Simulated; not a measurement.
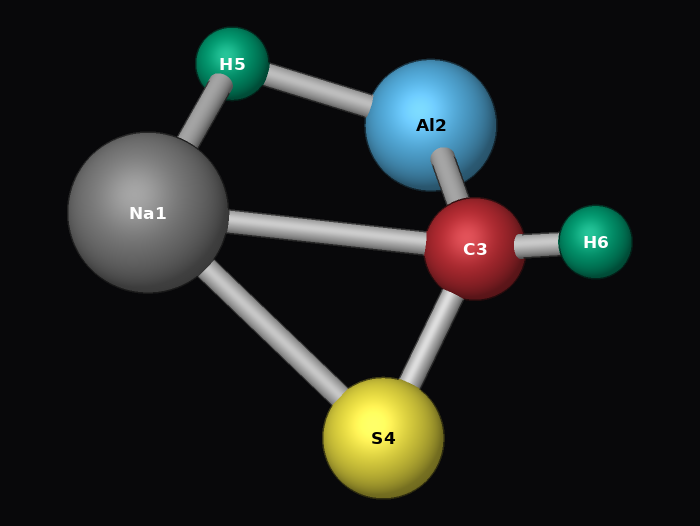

The questions are on Mulliken charges. Computed geometry: PBE0-D4/def2-TZVP optimisation. No frequency run is at hand to confirm it as a minimum. Properties computed with RKS PBE0-D4/def2-TZVP.

Which atom carries the highest charge (most positive or least negative)?

Answer. Na1 (0.50 e).

And the lowest?

Answer. S4 (−0.32 e).

Give the Mulliken charges atom by atom.

```
atom  value (e)
 Na1       0.50
 Al2       0.14
  C3      −0.30
  S4      −0.32
  H5      −0.17
  H6       0.14
```

Mulliken values depend strongly on the basis set and can even reverse the polarity of a bond.

Run time: the PBE0-D4/def2-TZVP run behind this (6 atoms in its input) needed 46 s of wall time on 2 threads of Arm Neoverse V2. The host was shared, so the time is rough. The program was a development build.
